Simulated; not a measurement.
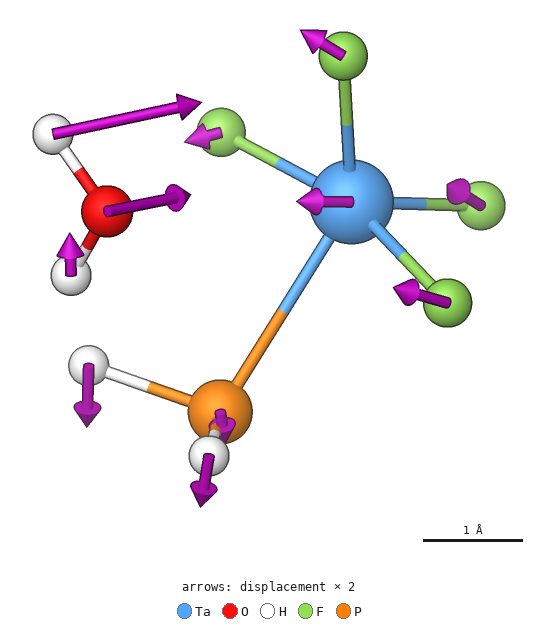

This is a relaxation of TaPH4OF4. The starting structure is drawn; purple arrows show the displacements, 2 times their true length. The two geometries are superimposed by the best rigid fit.

Style: ball-and-stick. Shown at a tilt.

The run was meant to prepare an end point of a later path (reaction) calculation, from a guessed geometry; whether the relaxed structure still is that end point isn't judged here.

Level of theory: RKS PBE0/def2-SVP.

The input:
```yaml
crystal:
  periodic: [false, false, false]
  atoms:
    - { symbol: Ta, position_ang: [-0.521415, -0.464964, 0.3026] }
    - { symbol: O, position_ang: [2.671004, -0.270921, 0.067061] }
    - { symbol: H, position_ang: [3.000742, 0.451547, 0.613811] }
    - { symbol: F, position_ang: [-0.136252, -0.051487, 2.100957] }
    - { symbol: F, position_ang: [-0.547079, -1.189825, -1.429727] }
    - { symbol: F, position_ang: [0.07456, 1.202144, -0.286557] }
    - { symbol: F, position_ang: [-2.335459, -0.700034, 0.59237] }
    - { symbol: P, position_ang: [0.595551, -2.658845, 0.867156] }
    - { symbol: H, position_ang: [1.483837, -2.840204, -0.228764] }
    - { symbol: H, position_ang: [1.564785, -2.286689, 1.842253] }
    - { symbol: H, position_ang: [2.660025, -1.047422, 0.66964] }
basis:
  gaussian: { orbitals: def2-SVP }
hamiltonian:
  xc: pbe0
relax:
  f_tol: 0.03
  max_steps: 50
```

Run as
```bash
dft run input.yaml --threads 4 --pin off --max-ram 5120MiB --backend cpu --events-out ev --progress --plain --runs-dir out
```

### Describe the change and its energy.

The largest move after the best rigid fit is that of H3, 0.78 Å. By element the largest moves are H 0.78 Å, O 0.61 Å, F 0.37 Å, Ta 0.33 Å, P 0.20 Å. Among the contacts that change: Ta1–O2 3.207 → 2.276 Å, Ta1–H3 3.653 → 2.823 Å, Ta1–H11 3.255 → 2.920 Å, Ta1–P8 2.526 → 2.570 Å. New bonds form, among them: Ta1–O2 (3.21 → 2.28 Å). Among the angles between lasting bonds that change: F6–Ta1–P8 134.9° → 149.6°, F6–Ta1–F7 118.4° → 108.6°, H3–O2–H11 104.4° → 110.4°. The energy falls by 61.0 kJ/mol in 9 geometry steps. Largest force component: 0.74 eV/Å at the start, 0.023 eV/Å at the end.

Time and hardware: the PBE0/def2-SVP relaxation behind this (11 atoms in its input) took 57 s on 4 threads of Intel Xeon Platinum 8259CL (Skylake/Cascade Lake), with a peak memory of 0.44 GiB. The host was shared with other jobs. The program was a development build.
